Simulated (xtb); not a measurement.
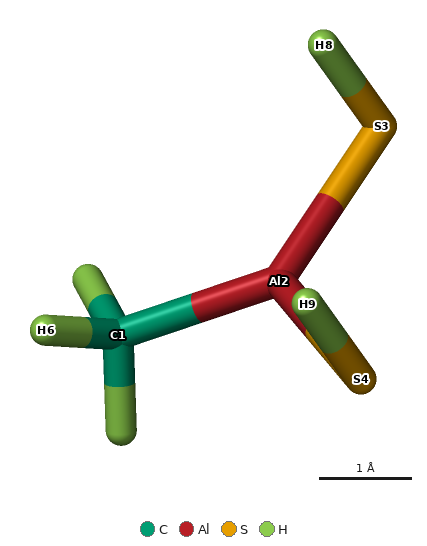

The structure as given in the input (stick view, seen at a tilt; atoms are numbered from 1 in the order of the input). Sticks mark near contacts. Bond lengths as drawn: Al–C 1.99 Å, Al–S 2.21 Å, C–H 1.09 Å and H–S 1.33 Å.

**Run report: CH5AlS2, single-point calculation**

System: CH5AlS2.
Method: GFN1-xTB (xtb 6.7.1).

The geometry comes from this level: GFN2-xTB.

**Input (struc.tmol)**
```
$coord
      0.107695491842      1.828102155702     -2.161771097527  c
     -0.307798591179     -1.039500546634      0.224952997875  al
      2.674397103354     -3.932425579040      0.709100831005  s
     -3.863167116572     -1.451555328109      2.386459533745  s
     -1.358807569912      1.818748011385     -3.620053850639  h
     -0.055217797362      3.652613831767     -1.203472082468  h
      1.931451277458      1.804707346279     -3.130822654235  h
      3.808875285012     -2.574071543398      2.495591217442  h
     -2.937428082641     -0.106618347951      4.300015104802  h
$end
```

**File xtb.inp**
```
$scc
   broydamp=0.02
$end
```

Command:
```bash
xtb struc.tmol --gfn 1 --input xtb.inp | tee out.txt
```

**The program's output**
```
* xtb version 6.7.1
   ID    Z sym.   atoms
    1    6 c      1
    2   13 al     2
    3   16 s      3, 4
    4    1 h      5-9

           -------------------------------------------------
          |                Calculation Setup                |
           -------------------------------------------------

          program call               : xtb struc.tmol --gfn 1 --input xtb.inp
          coordinate file            : struc.tmol
          omp threads                :                     1

           -------------------------------------------------
          |                 G F N 1 - x T B                 |
           -------------------------------------------------

      * Hamiltonian:
        H0-scaling (s, p, d)           1.850000    2.250000    2.000000
        zeta-weighting                 0.000000
      * Dispersion:
        s8                             2.400000
        a1                             0.630000
        a2                             5.000000
        s9                             0.000000
      * Repulsion:
        kExp                           1.500000
        rExp                           1.000000
      * Coulomb:
        alpha                          2.000000
        third order                    atomic
        anisotropic                    false
      * Halogen bond correction:
        rad-scale                      1.300000
        damping                        0.440000

          ...................................................
          :                      SETUP                      :
          :.................................................:
          :  # basis functions                  44          :
          :  # atomic orbitals                  41          :
          :  # shells                           21          :
          :  # electrons                        24          :
          :  # halogen bonds                     0          :
          :  max. iterations                   250          :
          :  Hamiltonian                  GFN1-xTB          :
          :  restarted?                      false          :
          :  GBSA solvation                  false          :
          :  PC potential                    false          :
          :  electronic temp.          300.0000000     K    :
          :  accuracy                    1.0000000          :
          :  -> integral cutoff          0.2500000E+02      :
          :  -> integral neglect         0.1000000E-07      :
          :  -> SCF convergence          0.1000000E-05 Eh   :
          :  -> wf. convergence          0.2000000E-04 e    :
          :  Broyden damping             0.0200000          :
          :  net charge                          0          :
          :  unpaired electrons                  0          :
          ...................................................

 iter      E             dE          RMSdq      gap      omega  full diag
   1    -13.6520336 -0.136520E+02  0.589E+00    3.99       0.0  T
   2    -13.6530012 -0.967555E-03  0.577E+00    4.01       1.0  T
   3    -13.6434654  0.953580E-02  0.151E+00    4.54       1.0  T
   4    -13.6507147 -0.724931E-02  0.107E+00    4.53       1.0  T
   5    -13.6599165 -0.920178E-02  0.351E-01    4.43       1.0  T
   6    -13.6604057 -0.489195E-03  0.221E-01    4.34       1.0  T
   7    -13.6604734 -0.677470E-04  0.514E-02    4.35       1.0  T
   8    -13.6604637  0.976491E-05  0.526E-02    4.35       1.0  T
   9    -13.6604967 -0.330569E-04  0.828E-03    4.35       4.0  T
  10    -13.6604970 -0.313694E-06  0.147E-03    4.34      22.7  T
  11    -13.6604970  0.806831E-08  0.228E-03    4.34      14.6  T
  12    -13.6604970 -0.162738E-07  0.101E-03    4.34      32.9  T
  13    -13.6604970 -0.340522E-08  0.305E-04    4.34     109.4  T
  14    -13.6604970  0.233621E-09  0.290E-04    4.34     114.9  T
  15    -13.6604970 -0.571074E-09  0.217E-05    4.34    1534.5  T
  16    -13.6604970 -0.177458E-11  0.172E-05    4.34    1938.4  T

   *** convergence criteria satisfied after 16 iterations ***

         #    Occupation            Energy/Eh            Energy/eV
      -------------------------------------------------------------
         1        2.0000           -0.8492300             -23.1087
       ...           ...                  ...                  ...
         6        2.0000           -0.5110144             -13.9054
         7        2.0000           -0.5100552             -13.8793
         8        2.0000           -0.5072987             -13.8043
         9        2.0000           -0.4374424             -11.9034
        10        2.0000           -0.4276304             -11.6364
        11        2.0000           -0.4009677             -10.9109
        12        2.0000           -0.3982857             -10.8379 (HOMO)
        13                         -0.2386213              -6.4932 (LUMO)
        14                         -0.1414138              -3.8481
        15                         -0.1338066              -3.6411
        16                         -0.1281493              -3.4871
        17                         -0.1200671              -3.2672
       ...                                ...                  ...
        41                          1.0612317              28.8776
      -------------------------------------------------------------
                  HL-Gap            0.1596643 Eh            4.3447 eV
             Fermi-level           -0.3184535 Eh           -8.6656 eV

 SCC (total)                   0 d,  0 h,  0 min,  0.010 sec
 SCC setup                      ...        0 min,  0.000 sec (  0.680%)
 Dispersion                     ...        0 min,  0.000 sec (  0.302%)
 classical contributions        ...        0 min,  0.000 sec (  0.166%)
 integral evaluation            ...        0 min,  0.002 sec ( 21.972%)
 iterations                     ...        0 min,  0.004 sec ( 37.584%)
 molecular gradient             ...        0 min,  0.004 sec ( 38.235%)
 printout                       ...        0 min,  0.000 sec (  0.982%)

         :::::::::::::::::::::::::::::::::::::::::::::::::::::
         ::                     SUMMARY                     ::
         :::::::::::::::::::::::::::::::::::::::::::::::::::::
         :: total energy             -13.574441508980 Eh    ::
         :: gradient norm              0.017554447923 Eh/a0 ::
         :: HOMO-LUMO gap              4.344687418347 eV    ::
         ::.................................................::
         :: SCC energy               -13.660497037651 Eh    ::
         :: -> electrostatic           0.014172365118 Eh    ::
         :: repulsion energy           0.089369616672 Eh    ::
         :: dispersion energy         -0.003314088001 Eh    ::
         :: halogen bond corr.         0.000000000000 Eh    ::
         :: add. restraining           0.000000000000 Eh    ::
         :: total charge              -0.000000000000 e     ::
         :::::::::::::::::::::::::::::::::::::::::::::::::::::

           -------------------------------------------------
          |                Property Printout                |
           -------------------------------------------------

    * Orbital Energies and Occupations

         #    Occupation            Energy/Eh            Energy/eV
      -------------------------------------------------------------
         1        2.0000           -0.8492300             -23.1087
         2        2.0000           -0.8438201             -22.9615
         3        2.0000           -0.6151141             -16.7381
         4        2.0000           -0.5267030             -14.3323
         5        2.0000           -0.5180856             -14.0978
         6        2.0000           -0.5110144             -13.9054
         7        2.0000           -0.5100552             -13.8793
         8        2.0000           -0.5072987             -13.8043
         9        2.0000           -0.4374424             -11.9034
        10        2.0000           -0.4276304             -11.6364
        11        2.0000           -0.4009677             -10.9109
        12        2.0000           -0.3982857             -10.8379 (HOMO)
        13                         -0.2386213              -6.4932 (LUMO)
        14                         -0.1414138              -3.8481
        15                         -0.1338066              -3.6411
        16                         -0.1281493              -3.4871
        17                         -0.1200671              -3.2672
        18                         -0.0983316              -2.6757
        19                         -0.0907292              -2.4689
        20                         -0.0756657              -2.0590
        21                         -0.0315125              -0.8575
        22                         -0.0192166              -0.5229
        23                         -0.0145378              -0.3956
       ...                                ...                  ...
        41                          1.0612317              28.8776
      -------------------------------------------------------------
                  HL-Gap            0.1596643 Eh            4.3447 eV
             Fermi-level           -0.3184535 Eh           -8.6656 eV

  Mulliken/CM5 charges         n(s)   n(p)   n(d)
     1c    -0.21580 -0.32941   1.024  3.191  0.000
     2al    0.26780  0.17226   1.262  0.927  0.543
     3s    -0.24326 -0.29151   1.861  4.393 -0.010
     4s    -0.24454 -0.29268   1.860  4.394 -0.010
     5h     0.05212  0.10558   0.948  0.000  0.000
     6h     0.04579  0.09924   0.954  0.000  0.000
     7h     0.04611  0.09956   0.954  0.000  0.000
     8h     0.14609  0.21869   0.854  0.000  0.000
     9h     0.14568  0.21827   0.854  0.000  0.000

Wiberg/Mayer (AO) data.
largest (>0.10) Wiberg bond orders for each atom

 ---------------------------------------------------------------------------
     #   Z sym  total        # sym  WBO       # sym  WBO       # sym  WBO
 ---------------------------------------------------------------------------
     1   6 c    3.934 --     7 h    0.944     6 h    0.936     5 h    0.935
                             2 al   0.869     3 s    0.126     4 s    0.123
     2  13 al   3.412 --     4 s    1.123     3 s    1.121     1 c    0.869
     3  16 s    2.263 --     2 al   1.121     8 h    0.905     1 c    0.126
                             4 s    0.102
     4  16 s    2.262 --     2 al   1.123     9 h    0.905     1 c    0.123
                             3 s    0.102
     5   1 h    0.997 --     1 c    0.935
     6   1 h    0.998 --     1 c    0.936
     7   1 h    1.000 --     1 c    0.944
     8   1 h    0.980 --     3 s    0.905
     9   1 h    0.980 --     4 s    0.905
 ---------------------------------------------------------------------------

Topologies differ in total number of bonds
Writing topology from bond orders to xtbtopo.mol

 dipole moment from electron density (au)
     X       Y       Z
   0.4962   1.1466   0.1555  total (Debye):    3.200

           -------------------------------------------------
          | TOTAL ENERGY              -13.574441508980 Eh   |
          | GRADIENT NORM               0.017554447923 Eh/α |
          | HOMO-LUMO GAP               4.344687418347 eV   |
           -------------------------------------------------

------------------------------------------------------------------------
------------------------------------------------------------------------
 total:
 *  cpu-time:     0 d,  0 h,  0 min,  0.016 sec
 * ratio c/w:     1.000 speedup
 SCF:
 *  cpu-time:     0 d,  0 h,  0 min,  0.010 sec
 * ratio c/w:     1.000 speedup
```

**Standard error**
```
normal termination of xtb
```

**Results in brief**

- outcome: converged
- electrons treated: 24
- total energy: −13.574442 hartree
- dispersion energy: −0.003314 hartree
- basis functions: 44
- HOMO: −10.84 eV
- LUMO: −6.49 eV
- dipole moment: 3.20 D
- hardware: 1 thread of Intel Xeon (Sapphire Rapids), 16 GiB of memory available, shared host
- peak memory: 0.073 GiB

Settings chosen away from the usual ones: method = gfn1-xtb; task = energy; x = {"broyden_damping": 0.02}.
